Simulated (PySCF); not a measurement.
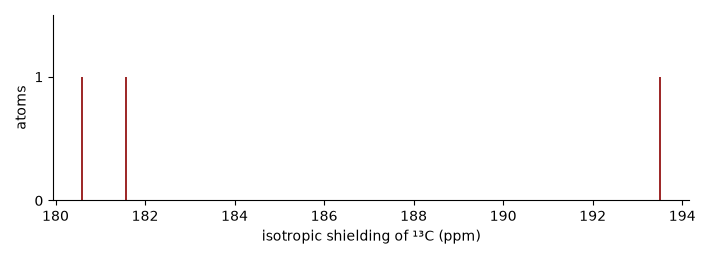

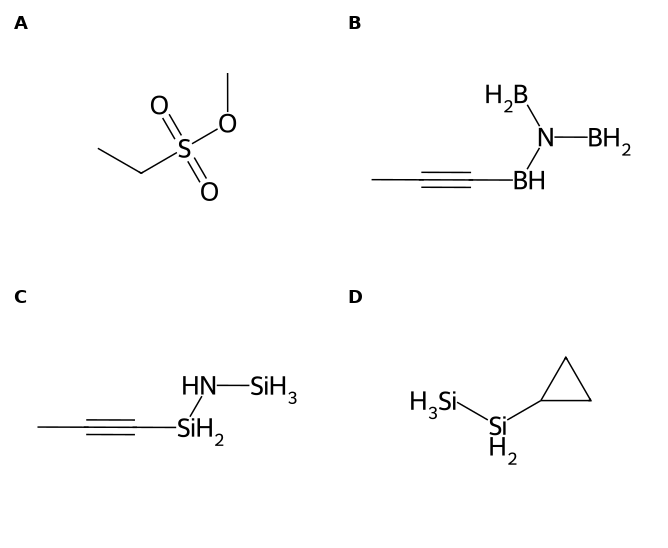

The sticks are computed shieldings of one of the molecules, for one fixed geometry (GFN2-xTB) with near-equal lines merged to their mean. Low shielding means a high chemical shift. Method: GIAO PBE0/pcSseg-1 NMR shielding, non-relativistic, gas phase (PySCF 2.14.0).

**Which molecule gives this pattern?**

D, `[SiH3][SiH2]C1CC1`. Its 3 C atoms give lines at 180.6, 181.6, 193.5 ppm.

The geometry is semi-empirical. Around Si such bond lengths and angles can be off by a tenth of an ångström or more and by several degrees, and values that hang on the shape move with them.

Time and hardware: 4 timed runs behind this (PBE0/pcSseg-1 NMR shielding; inputs of 15 atoms) took 12 to 18 s of wall time each, on one thread (processor not recorded).
